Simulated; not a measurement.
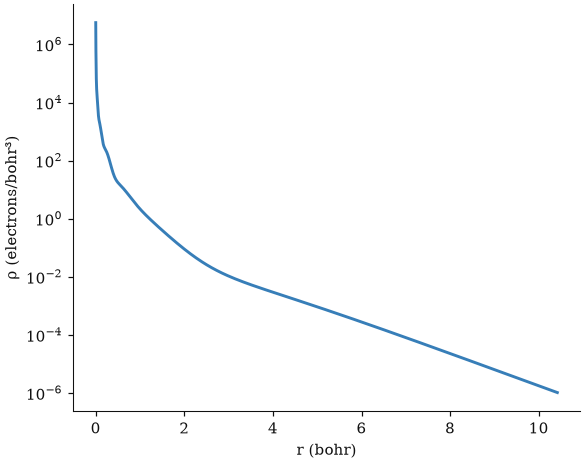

The neutral nobelium atom in the configuration [Rn] 5f14 7s2. All numbers are computed, not measured: Dirac Kohn-Sham, LDA (Slater exchange, Perdew-Wang correlation), spin-unpolarised, spherical densities, finite nucleus (the in-house radial solver).

The plot shows the electron density ρ(r) on a logarithmic scale.

**Describe it and give its main numbers.**

The density falls from 5.6×10⁶ electrons/bohr³ at the inner end (r = 0.00049 bohr) to 0.001 at r = 4.93 bohr, a common measure of the size of an atom or ion. The highest occupied orbital, 7s (⟨r⟩ = 3.72 bohr, −4.35 eV), is also the most diffuse and sets the fall-off far out: over the last part drawn ln ρ falls by 1.3 per bohr, against 2√(−2ε) = 1.1 for the pure exponential. The steps in the slope mark the shells; the radial density has its minima at 0.015, 0.063, 0.18 and 0.52 bohr.

Timing: the run behind this took 0.31 s on one thread of Intel Xeon Platinum 8259CL. The host was shared with other jobs.
